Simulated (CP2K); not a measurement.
# C3H11NSi (SMILES CCCN[SiH3]): PM3

Aim: the vertical electron affinity of C3H11NSi at PM3, from 2 runs. 

The calculation is run with CP2K 2026.2.

1 further run of the same task is left out (set aside as unsound or not needed).

## Step 1: The molecule

C3H11NSi has 16 atoms, charge 0, and is taken as a singlet. As SMILES, `CCCN[SiH3]`. The shape is that of a GFN2-xTB optimisation. This is one conformer, not always the lowest.

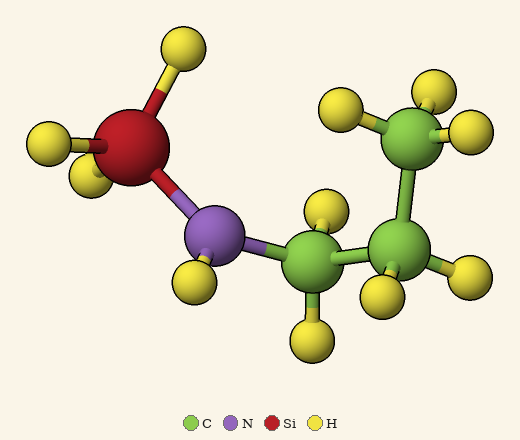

The structure, seen from a chosen angle (carbon green, nitrogen purple, silicon red, hydrogen yellow).

## Step 2: Energy and forces at PM3

Contents of qs.inp:

```
&global
  project qs
  run_type ENERGY_FORCE
  print_level MEDIUM
&end global

&force_eval
  method QS
  &dft
    &qs
      method PM3
      eps_default 1.0E-10
      &se
        &coulomb
          cutoff [angstrom] 50
          rc_range [angstrom] 0
        &end coulomb
        &exchange
          cutoff [angstrom] 50
          rc_range [angstrom] 0
        &end exchange
      &end se
    &end qs
    &poisson
      periodic NONE
      poisson_solver ANALYTIC
    &end poisson
    &scf
      scf_guess ATOMIC
      eps_scf 1.0E-07
      max_scf 80
      added_mos 4
      &diagonalization
        algorithm STANDARD
      &end diagonalization
      &mixing
        method DIRECT_P_MIXING
        alpha 0.4
      &end mixing
    &end scf
    &print
      &moments
        periodic F
        reference COM
        max_moment 1
      &end moments
      &mo ON
        energies T
        occupation_numbers T
        ndigits 6
        &each
          qs_scf 0
        &end each
        add_last NUMERIC
      &end mo
      &hirshfeld OFF
      &end hirshfeld
    &end print
  &end dft
  &subsys
    &cell
      abc 16.9 17.3 15.1
      periodic NONE
    &end cell
    &coord
      C      9.104905    10.359050     7.024715
      C     10.051095     9.200130     7.308295
      C      9.346525     7.846920     7.167115
      N      8.299795     7.676940     8.140415
      Si     6.663855     7.311960     7.802365
      H      8.239935    10.302230     7.680735
      H      9.604525    11.311680     7.185415
      H      8.757115    10.320500     5.994915
      H     10.444435     9.288970     8.324175
      H     10.896075     9.231320     6.617505
      H      8.898345     7.772900     6.174655
      H     10.091755     7.042980     7.259765
      H      8.647195     7.671140     9.085135
      H      6.492855     5.988320     7.182215
      H      6.126085     8.313600     6.874115
      H      6.003925     7.362160     9.105085
    &end coord
  &end subsys
  &print
    &forces ON
    &end forces
  &end print
&end force_eval
```

The run is started by

```sh
$ OMP_NUM_THREADS=1 cp2k.psmp -i qs.inp > qs.out 2>&1
```

What it wrote:

```text
CP2K| version string:                                       CP2K version 2026.2
[...]
 GLOBAL| Method name                                                        CP2K
[...]
 GLOBAL| Run type                                                   ENERGY_FORCE
[...]
                             - Atoms:                                         16
[...]
                             - Spherical basis functions:                     31
[...]
 Number of electrons:                                                         32
[...]
     1 P_Mix/Diag. 0.40E+00    0.0     0.81213554       -19.1471552136 -1.91E+01
[...]
    23 DIIS/Diag.  0.35E-07    0.0     0.00000007       -27.9357677739  9.95E-14
  *** SCF run converged in    23 steps ***
  Core-core repulsion energy [eV]:                           2450.87266099522503
  Core Hamiltonian energy [eV]:                             -1116.55543867876213
  Two-electron integral energy [eV]:                        -4188.97624507948422
  Electronic energy [eV]:                                   -3211.04356121850469
  Total energy [eV]:                                         -760.17090022327932
  Atomic reference energy [eV]:                               759.58304351673530
  Heat of formation [kcal/mol]:                               -13.55629877362333
[...]
 SE_DIPOLE| Moment [Debye]         -0.20652374       0.12028971      -0.17371816
 SE_DIPOLE| Derivative [a.u.]       0.00000000       0.00000000       0.00000000
 ENERGY| Total FORCE_EVAL ( QS ) energy [hartree]            -27.935767773902732
 FORCES| Atomic forces [hartree/bohr]
 FORCES|   Atom     x               y               z               |f|
 FORCES|      1  1.13789043E-02 -1.10229152E-02  1.76122625E-03   1.59400765E-02
 FORCES|      2 -1.52001297E-02  1.56871059E-03 -2.18322986E-03   1.54360386E-02
 FORCES|      3  8.84545749E-03  8.64404702E-03 -5.65864282E-03   1.36008053E-02
 FORCES|      4  3.12110553E-02  4.77800487E-03  3.03940447E-02   4.38264447E-02
 FORCES|      5 -2.10006537E-02 -5.74217654E-03 -8.01925801E-03   2.32014772E-02
 FORCES|      6 -6.91783681E-03  2.56343174E-03  3.44695171E-03   8.14304147E-03
 FORCES|      7  1.68211111E-03  5.96470405E-03  5.61590729E-04   6.22274669E-03
 FORCES|      8 -3.18968570E-03  1.52871143E-03 -6.18232135E-03   7.12265055E-03
 FORCES|      9  6.31153497E-03  2.37647406E-03  7.66905622E-03   1.02126160E-02
 FORCES|     10  8.22617957E-03  7.83180746E-04 -4.42273378E-03   9.37251175E-03
 FORCES|     11 -4.14709483E-03 -2.44170699E-03 -1.01811343E-02   1.12612532E-02
 FORCES|     12  4.36872042E-03 -5.51723707E-03 -1.70724572E-04   7.03951489E-03
 FORCES|     13 -1.90796776E-03 -8.31894688E-04 -6.09295745E-03   6.43867379E-03
[...]
```

Run time: 0.24 s. Hardware: 1 thread of Arm Neoverse V2, shared host.

## Step 3: The doublet anion

Contents of gas.inp:

```
&GLOBAL
  PROJECT gas
  RUN_TYPE ENERGY_FORCE
  PRINT_LEVEL MEDIUM
&END GLOBAL

&FORCE_EVAL
  METHOD Quickstep
  &DFT
    CHARGE -1
    MULTIPLICITY 2
    SPIN_POLARIZED T
    # Quickstep
    &QS
      METHOD PM3
      EPS_DEFAULT 1.0E-10
      &SE
        &COULOMB
          CUTOFF [angstrom] 50
          RC_RANGE [angstrom] 0
        &END COULOMB
        &EXCHANGE
          CUTOFF [angstrom] 50
          RC_RANGE [angstrom] 0
        &END EXCHANGE
      &END SE
    &END QS
    &POISSON
      PERIODIC NONE
      POISSON_SOLVER ANALYTIC
    &END POISSON
    &SCF
      SCF_GUESS ATOMIC
      EPS_SCF 1.0E-07
      MAX_SCF 40
      &OT ON
        MINIMIZER DIIS
        PRECONDITIONER FULL_ALL
      &END OT
      &OUTER_SCF
        EPS_SCF 1.0E-07
        MAX_SCF 10
      &END OUTER_SCF
    &END SCF
    &PRINT
      &MOMENTS
        PERIODIC F
        REFERENCE COM
        MAX_MOMENT 1
      &END MOMENTS
      &MO_CUBES
        NLUMO 1
        NHOMO -1
        WRITE_CUBE F
      &END MO_CUBES
      &HIRSHFELD OFF
      &END HIRSHFELD
    &END PRINT
  &END DFT
  # structure
  &SUBSYS
    # box in angstrom
    &CELL
      ABC [angstrom] 16.9 17.3 15.1
      PERIODIC NONE
    &END CELL
    &COORD
      C      9.104905    10.359050     7.024715
      C     10.051095     9.200130     7.308295
      C      9.346525     7.846920     7.167115
      N      8.299795     7.676940     8.140415
      Si     6.663855     7.311960     7.802365
      H      8.239935    10.302230     7.680735
      H      9.604525    11.311680     7.185415
      H      8.757115    10.320500     5.994915
      H     10.444435     9.288970     8.324175
      H     10.896075     9.231320     6.617505
      H      8.898345     7.772900     6.174655
      H     10.091755     7.042980     7.259765
      H      8.647195     7.671140     9.085135
      H      6.492855     5.988320     7.182215
      H      6.126085     8.313600     6.874115
      H      6.003925     7.362160     9.105085
    &END COORD
  &END SUBSYS
  # extra output
  &PRINT
    &FORCES ON
    &END FORCES
  &END PRINT
&END FORCE_EVAL
```

The run is started by

```sh
$ OMP_NUM_THREADS=1 cp2k.psmp gas.inp > gas.out
```

What it wrote:

```text
CP2K| version string:                                       CP2K version 2026.2
[...]
 GLOBAL| Method name                                                        CP2K
[...]
 GLOBAL| Run type                                                   ENERGY_FORCE
[...]
                             - Atoms:                                         16
[...]
                             - Spherical basis functions:                     31
[...]
 Number of electrons:                                                         17
[...]
     1 OT DIIS     0.15E+00    0.0     0.13646344       -21.5198386198 -2.15E+01
[...]
    33 OT DIIS     0.15E+00    0.0     0.00000008       -27.9198428805 -4.98E-11
  *** SCF run converged in    33 steps ***
  Core-core repulsion energy [eV]:                           2450.87266099522503
  Core Hamiltonian energy [eV]:                             -1135.30194354045898
  Two-electron integral energy [eV]:                        -4150.61655857904680
  Electronic energy [eV]:                                   -3210.61022282998238
  Total energy [eV]:                                         -759.73756183475757
  Atomic reference energy [eV]:                               759.58304351673530
  Heat of formation [kcal/mol]:                                -3.56327734597342
[...]
 SE_DIPOLE| Moment [Debye]         -3.52440108      -3.25427800       1.16664129
 SE_DIPOLE| Derivative [a.u.]       0.00000000       0.00000000       0.00000000
 *** WARNING in qs_scf_post_se.F:140 :: Printing of MO cube files not ***
 *** implemented for Semi-Empirical method.                           ***
 ENERGY| Total FORCE_EVAL ( QS ) energy [hartree]            -27.919842880460919
 FORCES| Atomic forces [hartree/bohr]
 FORCES|   Atom     x               y               z               |f|
 FORCES|      1  1.24405121E-02 -1.09833466E-02  1.94894991E-03   1.67092385E-02
 FORCES|      2 -1.14696692E-02  3.01524757E-03 -4.62967546E-03   1.27310221E-02
 FORCES|      3  7.24305727E-04  6.30990042E-03  5.36475281E-03   8.31384597E-03
 FORCES|      4  4.12928862E-02  6.52173229E-03  2.24120341E-02   4.74334767E-02
 FORCES|      5 -9.05902926E-03 -3.97811533E-03 -5.10730463E-03   1.11344498E-02
 FORCES|      6 -7.13756593E-03  6.19717043E-04  3.54356406E-03   7.99285574E-03
 FORCES|      7  1.95660687E-03  6.99514471E-03  3.35273698E-04   7.27136634E-03
 FORCES|      8 -3.18860254E-03  1.28537620E-03 -5.93493522E-03   6.85877790E-03
 FORCES|      9  6.05053115E-03  2.70476257E-03  7.36031238E-03   9.90448717E-03
 FORCES|     10  9.36404744E-03  2.45220710E-03 -4.61552305E-03   1.07238872E-02
 FORCES|     11 -3.71199307E-03 -2.20273387E-03 -9.14506753E-03   1.01125263E-02
 FORCES|     12  7.73218385E-03 -4.87258580E-03 -1.90915372E-03   9.33668182E-03
 FORCES|     13  3.78425039E-03  3.71608160E-04 -3.30945933E-03   5.04094879E-03
[...]
```

Wall time 1.2 s (1 thread of Arm Neoverse V2, shared host).

## Step 4: Results

Level: PM3.

```
                                                   quantity           value
                             singlet C3H11NSi: total energy    -27.93577 Eh
                            singlet C3H11NSi: dipole moment          0.30 D
                              singlet C3H11NSi: HOMO energy        -8.27 eV
                              singlet C3H11NSi: LUMO energy         0.65 eV
                            singlet C3H11NSi: HOMO–LUMO gap         8.92 eV
singlet C3H11NSi: heat of formation at this unrelaxed shape  -13.6 kcal/mol
                 singlet C3H11NSi: largest force on an atom      2.254 eV/Å
                                doublet anion: total energy    -27.91984 Eh
   doublet anion: heat of formation at this unrelaxed shape   -3.6 kcal/mol
                    doublet anion: largest force on an atom      2.439 eV/Å
          vertical electron affinity (to the doublet anion)       -0.433 eV
```

The anion lies 0.43 eV (10.0 kcal/mol) above the neutral: the electron isn't bound at this level. The largest force (singlet C3H11NSi) is 2.25 eV/Å: the shape isn't a stationary point for this species at this level.
